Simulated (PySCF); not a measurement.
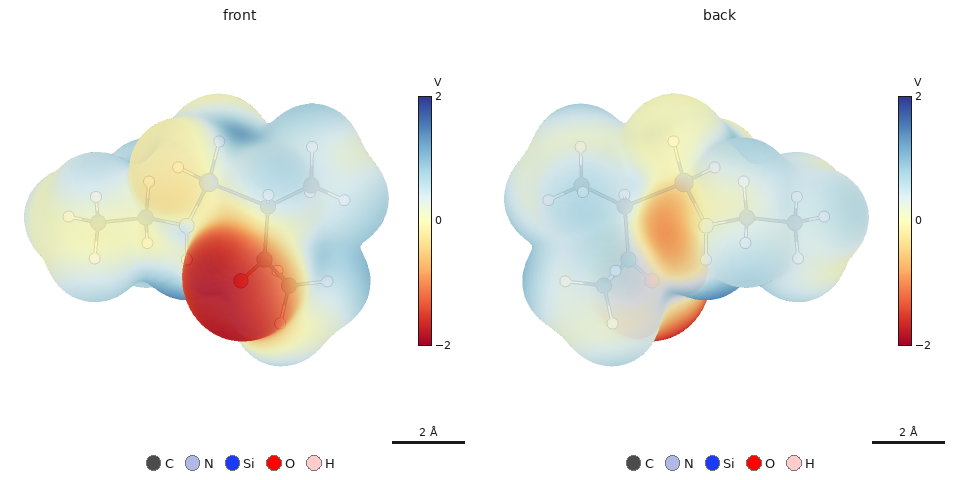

Figure. C6H15NOSi (SMILES CCN[SiH2][C@H](C)C(C)=O). The electrostatic potential painted on the density surface at 0.002 e/bohr³, seen from the front and from behind; red is negative and blue positive.

Geometry: GFN2-xTB.

The calculation used PBE0/pcSseg-1, SCF density, gas phase, non-relativistic (PySCF).

```yaml
atoms:
  - { symbol: C, position_ang: [3.4181, 0.0142, -0.5775] }
  - { symbol: C, position_ang: [2.1457, -0.6161, -1.1346] }
  - { symbol: N, position_ang: [0.9398, -0.1207, -0.5054] }
  - { symbol: Si, position_ang: [0.3873, -0.7029, 1.0113] }
  - { symbol: C, position_ang: [-1.3653, 0.0488, 1.3093] }
  - { symbol: C, position_ang: [-2.4711, -0.9448, 0.9841] }
  - { symbol: C, position_ang: [-1.4060, 1.3367, 0.5646] }
  - { symbol: C, position_ang: [-2.0948, 1.3283, -0.7792] }
  - { symbol: O, position_ang: [-0.8552, 2.3335, 0.9855] }
  - { symbol: H, position_ang: [4.2923, -0.3825, -1.0875] }
  - { symbol: H, position_ang: [3.5026, -0.1986, 0.4851] }
  - { symbol: H, position_ang: [3.3963, 1.0934, -0.7125] }
  - { symbol: H, position_ang: [2.1743, -1.6963, -0.9824] }
  - { symbol: H, position_ang: [2.0813, -0.4227, -2.2113] }
  - { symbol: H, position_ang: [0.8287, 0.8701, -0.6763] }
  - { symbol: H, position_ang: [1.2143, -0.4182, 2.1943] }
  - { symbol: H, position_ang: [0.2494, -2.1531, 0.8479] }
  - { symbol: H, position_ang: [-1.4029, 0.2890, 2.3735] }
  - { symbol: H, position_ang: [-2.3917, -1.3130, -0.0353] }
  - { symbol: H, position_ang: [-3.4553, -0.4957, 1.1161] }
  - { symbol: H, position_ang: [-2.4005, -1.7988, 1.6543] }
  - { symbol: H, position_ang: [-3.1591, 1.1465, -0.6492] }
  - { symbol: H, position_ang: [-1.9571, 2.2890, -1.2704] }
  - { symbol: H, position_ang: [-1.6828, 0.5335, -1.3963] }
```

Question: Where is the surface potential most negative and most positive?

Answer: The most negative region (about −1.8 V) lies over O9, the most positive (about +1.3 V) over Si4 and H15. O9 is a likely acceptor of a hydrogen bond.

Question: How polar is the molecule by this calculation?

Answer: Its dipole moment is 2.44 D.

The PBE0/pcSseg-1 NMR shielding run behind this (24 atoms in its input) took 2 min of wall time on one thread of Arm Neoverse N1, with a peak memory of 1.1 GiB. The host was shared with other jobs.
